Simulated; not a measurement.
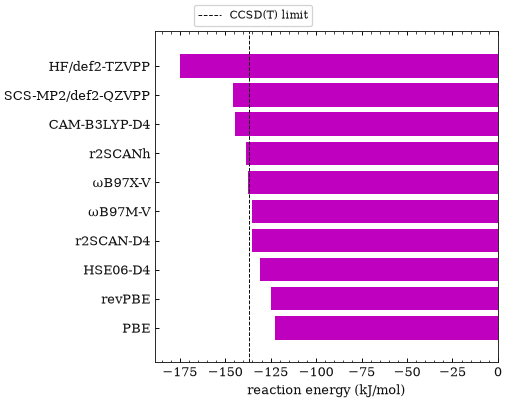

Electronic reaction energy of CH₅FOSeSi (OC(F)([SiH3])[SeH]) + AlH₂O₂Br ([OH][Al]([OH])[Br]) → AlSiH₄O₂Br ([OH][Al]([Br])[O][SiH3]) + CH₃FOSe (OC(F)[SeH]) (SMILES in brackets) at several levels (functionals in def2-TZVPP unless a basis is named), isolated molecules at PBE0-D4 triple-zeta geometries, minima by their frequencies, no zero-point or thermal terms. The line is frozen-core CCSD(T) at the basis limit (MP2 extrapolated from triple and quadruple zeta, plus CCSD(T) less MP2 in a smaller set). No dispersion term is added to r2SCANh, revPBE and PBE. The distance of SCS-MP2/def2-QZVPP to the limit includes basis error.

Question: What range do the values span, the line included?

Answer: From −174.8 kJ/mol (HF/def2-TZVPP) to −122.6 kJ/mol (PBE).

Question: Give the values.

Answer:
```
             level  kJ/mol  less CCSD(T) limit
     HF/def2-TZVPP  −174.8               −37.9
SCS-MP2/def2-QZVPP  −145.6                −8.6
      CAM-B3LYP-D4  −144.5                −7.5
           r2SCANh  −138.6                −1.6
           ωB97X-V  −137.6                −0.6
           ωB97M-V  −135.5                 1.5
         r2SCAN-D4  −135.2                 1.7
          HSE06-D4  −130.7                 6.3
            revPBE  −124.7                12.2
               PBE  −122.6                14.3
     CCSD(T) limit  −137.0                 0.0
```

Note: no scalar relativity up to krypton; outer-core shells are correlated without core-valence functions, which makes the correlated values less sure; one conformer of each flexible molecule.
